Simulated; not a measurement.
Single-point calculation of Na2Te

- system: Na2Te (Fm-3m, 3 atoms in the cell)
- method: DFT, r2SCAN, plane waves, PAW

The structure was built on a prototype by a generator. The geometry comes from this level: r2SCAN.

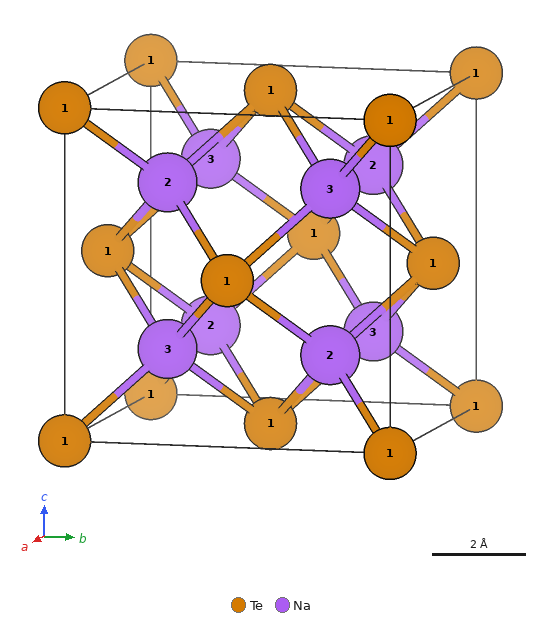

Fig. 1: The input geometry (ball-and-stick view of the cell 4 times as large as that of the calculation, set on its symmetry axes, seen slightly off an axis; atoms are numbered from 1 in the order of the input). An atom can appear more than once, as a periodic image. Near neighbours in the periodic cell (some may lie outside the picture): Te has 8 Na at 3.15 Å; Na has 4 Te at 3.15 Å.

## Input
```yaml
crystal:
  lattice:
    - [0.0, 3.6390806151, 3.6390806151]
    - [3.6390806151, 0.0, 3.6390806151]
    - [3.6390806151, 3.6390806151, 0.0]
  atoms:
    - { symbol: Te, position: [0.0, 0.0, 0.0] }
    - { symbol: Na, position: [0.25, 0.25, 0.25] }
    - { symbol: Na, position: [0.75, 0.75, 0.75] }
kpoints:
  mp_grid: { grid: [4, 4, 4] }
hamiltonian:
  xc: r2scan
scf:
  occupations: { method: fixed }
output:
  optics:
    e_range: [12, 0]
    de: 0.05
    sigma: 0.05
    scissors: 0.6
    scheme: gaussian
    bands: scf
```

Run as:
```bash
dft run input.yaml --threads 4 --pin off --max-ram 3686MiB --backend cpu --events-out ev --progress --plain --runs-dir out
```

## Log
```
Error: invalid value for `output.optics.e_range`: [12, 0] eV must be finite with min < max
```

## Outcome

| quantity | value |
| --- | --- |
| outcome | refused by the program |
| space group (tolerance 0.01 Å) | Fm-3m (225) |
| hardware | 4 threads of Arm Neoverse V2, 24 GiB of memory available, shared host |

Some settings of this run were drawn to be unusual or wrong. The program refused the input: “invalid value for `output.optics.e_range`: [12, 0] eV must be finite with min < max”

Timing: the run behind this (3 atoms in its input) lasted 0.11 s of wall time on 4 threads of Arm Neoverse V2. The machine was shared with other jobs. The program was a development build.
